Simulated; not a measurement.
A series of calculations on C$_{3}$H$_{6}$Si

## 1. Relaxation

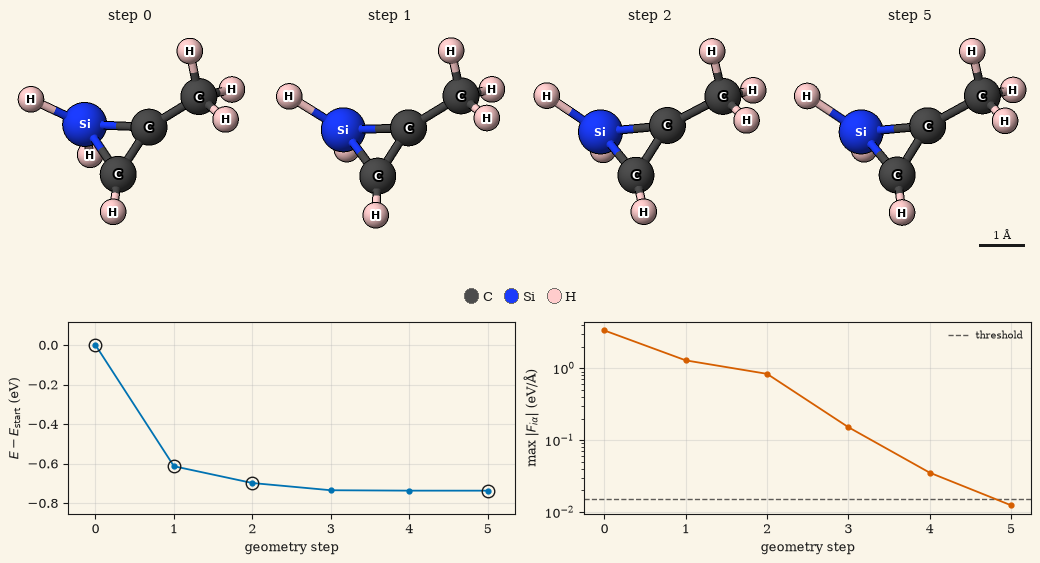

Frames of a relaxation of C$_{3}$H$_{6}$Si, marked on the history of the run. The picture is a ball-and-stick view, seen from a free direction.

The run was meant to prepare an end point of a later path (torsion) calculation, from a guessed geometry; whether the relaxed structure still is that end point isn't judged here.

These are results of RKS PBE0/def2-SVP, not measurements.

Input
```yaml
crystal:
  periodic: [false, false, false]
  atoms:
    - { symbol: C, position_ang: [-0.7506, 0.7881, -1.0296] }
    - { symbol: C, position_ang: [-0.1065, -0.0486, -0.1339] }
    - { symbol: C, position_ang: [0.1199, -1.2888, 0.155] }
    - { symbol: Si, position_ang: [1.0109, -0.1082, 1.2618] }
    - { symbol: H, position_ang: [-1.3445, 0.2554, -1.8162] }
    - { symbol: H, position_ang: [-1.5222, 1.4736, -0.5087] }
    - { symbol: H, position_ang: [-0.0727, 1.4959, -1.5591] }
    - { symbol: H, position_ang: [-0.0085, -2.2758, -0.1412] }
    - { symbol: H, position_ang: [0.3466, -0.1896, 2.6632] }
    - { symbol: H, position_ang: [2.4107, -0.1531, 1.1116] }
basis:
  gaussian: { orbitals: def2-SVP }
hamiltonian:
  xc: pbe0
relax:
  f_tol: 0.015
  max_steps: 40
```

Launched with:
```bash
dft run input.yaml --threads 1 --pin off --max-ram 2048MiB --backend cpu --events-out ev --progress --plain --runs-dir out
```

Question: Describe the path.

Answer: H8 moves most after the best rigid fit: 0.24 Å. Largest moves by element: H 0.24 Å, Si 0.19 Å, C 0.08 Å. Near-neighbour distances that change, for instance: C1–C2 1.385 → 1.482 Å, Si4–H10 1.409 → 1.492 Å, Si4–H9 1.553 → 1.492 Å, C3–H8 1.038 → 1.094 Å. Among the angles between lasting bonds that change: C3–Si4–H9 107.5° → 121.8°, H9–Si4–H10 121.3° → 110.9°, C2–C3–H8 145.7° → 135.9°. The energy falls by 0.737 eV in 5 geometry steps. Largest force component: 3.3 eV/Å at the start, 0.012 eV/Å at the end. From step 0 to 1: H9 moves most (0.17 Å), energy −0.613 eV. From step 1 to 2: H8 moves most (0.20 Å), energy −0.085 eV. From step 2 to 5: H5 moves most (0.05 Å), energy −0.039 eV.

```
step  E − E(0), eV  largest force component, eV/Å
   0        0.0000                         3.3480
   1       -0.6132                         1.2863
   2       -0.6981                         0.8357
   3       -0.7346                         0.1516
   4       -0.7367                         0.0354
   5       -0.7368                         0.0125
```

## 2. Relaxation

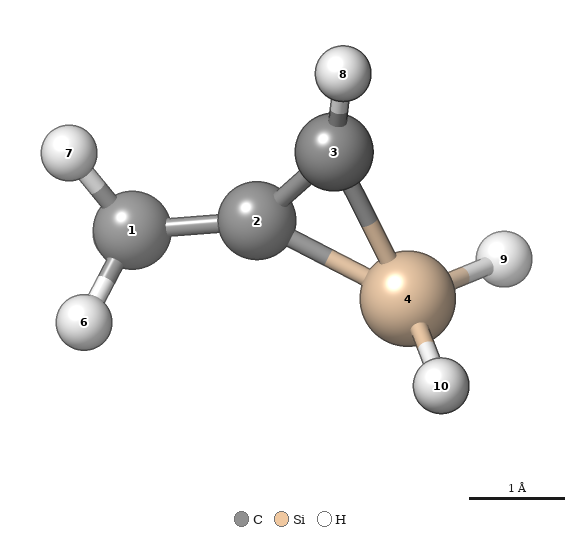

Starting structure of C$_{3}$H$_{6}$Si. Style: ball-and-stick. Shown at a tilt.

The run was meant to prepare an end point of a later path (torsion) calculation, from a guessed geometry; whether the relaxed structure still is that end point isn't judged here.

The calculation used RKS PBE0/def2-SVP.

The input:
```yaml
crystal:
  periodic: [false, false, false]
  atoms:
    - { symbol: C, position_ang: [-0.7506, 0.7881, -1.0296] }
    - { symbol: C, position_ang: [-0.1065, -0.0486, -0.1339] }
    - { symbol: C, position_ang: [1.05071, -0.36219, 0.35123] }
    - { symbol: Si, position_ang: [-0.3444, -1.27723, 1.14438] }
    - { symbol: H, position_ang: [-1.3445, 0.2554, -1.8162] }
    - { symbol: H, position_ang: [-1.5222, 1.4736, -0.5087] }
    - { symbol: H, position_ang: [-0.0727, 1.4959, -1.5591] }
    - { symbol: H, position_ang: [2.06364, -0.13409, 0.36936] }
    - { symbol: H, position_ang: [-0.24877, -2.75943, 0.69077] }
    - { symbol: H, position_ang: [-0.53506, -0.93681, 2.49781] }
basis:
  gaussian: { orbitals: def2-SVP }
hamiltonian:
  xc: pbe0
relax:
  f_tol: 0.015
  max_steps: 40
```

Command:
```bash
dft run input.yaml --threads 1 --pin off --max-ram 2048MiB --backend cpu --events-out ev --progress --plain --runs-dir out
```

Question: Where does the relaxation end?

Answer: The largest move after the best rigid fit is that of H8, 0.23 Å. By element the largest moves are H 0.23 Å, Si 0.19 Å, C 0.09 Å. Some distances before and after: C1–C2 1.385 → 1.482 Å, Si4–H10 1.409 → 1.492 Å, Si4–H9 1.553 → 1.492 Å, C3–H8 1.038 → 1.094 Å. Bond angles that change, for instance: C3–Si4–H9 107.5° → 121.8°, H9–Si4–H10 121.3° → 111.0°, C2–C3–H8 145.7° → 135.9°. After 5 geometry steps the energy has fallen by 17.0 kcal/mol. The largest force component goes from 3.7 to 0.014 eV/Å.

Final geometry:

```xyz
10

C    -0.7703    0.8595   -1.0722
C    -0.1427   -0.0541   -0.0890
C     1.0771   -0.3380    0.3820
Si   -0.1867   -1.3717    1.1817
H    -1.3293    0.2871   -1.8293
H    -1.5018    1.5155   -0.5740
H    -0.0267    1.4895   -1.5856
H     2.0943    0.0213    0.1973
H    -0.3713   -2.8074    0.8212
H    -0.6530   -1.1070    2.5739
```

The end point in the same view:

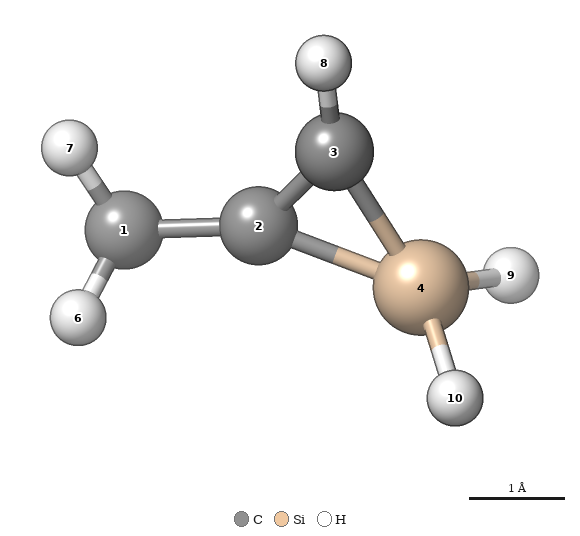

## 3. Path

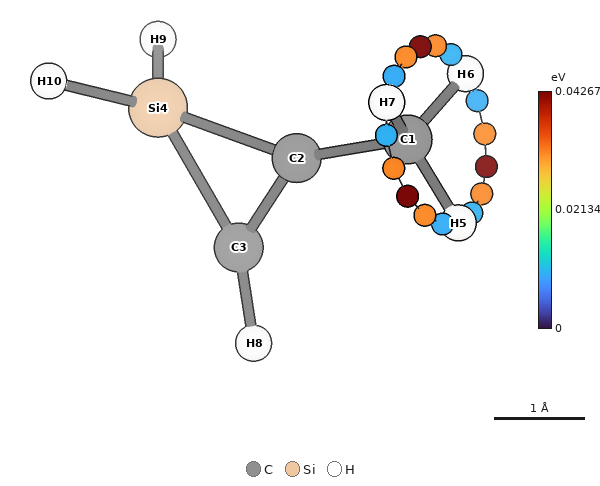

A search for the minimum-energy path of C$_{3}$H$_{6}$Si by the nudged elastic band. Images are numbered from 0 (start) to 6 (end). The start is drawn whole; smaller spheres mark the moving atoms (H) in the later images, joined by lines and coloured by the energy of the image relative to the start. A ball-and-stick model, seen at a tilt.

These are results of an electronic-structure code, RKS PBE0/def2-SVP, not measurements.

Input file:
```yaml
crystal:
  periodic: [false, false, false]
  atoms:
    - { symbol: C, position_ang: [-0.810187, 0.817967, -1.082056] }
    - { symbol: C, position_ang: [-0.072168, -0.021811, -0.109385] }
    - { symbol: C, position_ang: [0.141666, -1.319596, 0.138191] }
    - { symbol: Si, position_ang: [1.008435, -0.274836, 1.346975] }
    - { symbol: H, position_ang: [-1.341449, 0.211916, -1.832981] }
    - { symbol: H, position_ang: [-1.542642, 1.455105, -0.561639] }
    - { symbol: H, position_ang: [-0.119842, 1.49969, -1.603602] }
    - { symbol: H, position_ang: [-0.168363, -2.266824, -0.313482] }
    - { symbol: H, position_ang: [0.505316, -0.100017, 2.740238] }
    - { symbol: H, position_ang: [2.482332, -0.052695, 1.280642] }
basis:
  gaussian: { orbitals: def2-SVP }
hamiltonian:
  xc: pbe0
neb:
  order_check: false
  images: 5
  f_tol: 0.05
  max_iterations: 56
  initial_path: idpp
  final_atoms:
    - { symbol: C, position_ang: [-0.84037515, 0.81291973, -1.0622555] }
    - { symbol: C, position_ang: [-0.05736013, -0.01944972, -0.11921335] }
    - { symbol: C, position_ang: [0.37874281, -1.28030981, -0.01625667] }
    - { symbol: Si, position_ang: [0.89934963, -0.29186416, 1.41808735] }
    - { symbol: H, position_ang: [-1.71923176, 1.24487447, -0.55791348] }
    - { symbol: H, position_ang: [-0.23555006, 1.66242464, -1.4175729] }
    - { symbol: H, position_ang: [-1.18382954, 0.23692813, -1.93611697] }
    - { symbol: H, position_ang: [0.30646746, -2.18898867, -0.62200612] }
    - { symbol: H, position_ang: [0.23386176, -0.42355458, 2.74664234] }
    - { symbol: H, position_ang: [2.30102299, 0.19591897, 1.56950629] }
```

Run as
```bash
dft run input.yaml --threads 1 --pin off --max-ram 2048MiB --backend cpu --events-out ev --progress --plain --runs-dir out
```

> What moves, how far, and at what cost in energy?

The motion is a rotation about the C1–C2 bond by about 120°. No bond forms or breaks between the ends. The barrier is about 0.043 eV in both directions, with image 3 at the top; the ends have the same energy. The band converged in 3 iterations. The largest component of the band force went from 0.37 to 0.036 eV/Å. The climbing image converged on the top of the path. Its vibrational analysis gives one imaginary mode (140i cm⁻¹), as a transition state must have.

Cost: 77 s on 1 thread of Intel(R) Xeon(R) Platinum 8259CL CPU @ 2.50GHz (Skylake/Cascade Lake), with other jobs on the host, peak memory 0.19 GiB.
